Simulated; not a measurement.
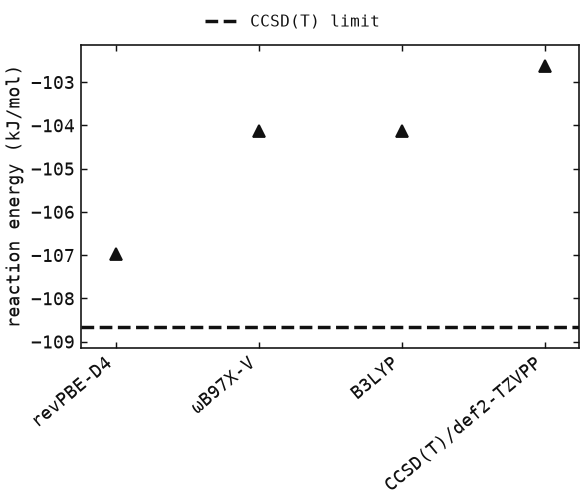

Electronic reaction energy of C₃H₈Se (CC[Se]C) + SiH₄ ([SiH4]) → C₂H₈SeSi (CC[Se][SiH3]) + CH₄ (C) (SMILES in brackets) at several levels (functionals in def2-TZVPP unless a basis is named), isolated molecules at PBE0-D4 triple-zeta geometries, minima by their frequencies, no zero-point or thermal terms. The line is frozen-core CCSD(T) at the basis limit (MP2 extrapolated from triple and quadruple zeta, plus CCSD(T) less MP2 in a smaller set). No dispersion term is added to B3LYP. The distance of CCSD(T)/def2-TZVPP to the limit includes basis error. The limit lies 6.0 kJ/mol from CCSD(T)/def2-TZVPP, so the line itself is uncertain by a part of that.

What do zero-point energy and temperature add?

Zero-point change 5.2 kJ/mol; at 298.15 K and 1 bar the CCSD(T) limit plus thermal terms gives an enthalpy of reaction of −102.0 and a free energy of −103.1 kJ/mol (harmonic PBE0-D4 modes, ideal gas).

Give the values.

```csv
level,kJ/mol,less CCSD(T) limit
revPBE-D4,−107.0,1.7
ωB97X-V,−104.1,4.5
B3LYP,−104.1,4.5
CCSD(T)/def2-TZVPP,−102.6,6.0
CCSD(T) limit,−108.7,0.0
```

Caveats: no scalar relativity up to krypton; outer-core shells are correlated without core-valence functions, which makes the correlated values less sure; one conformer of each flexible molecule.
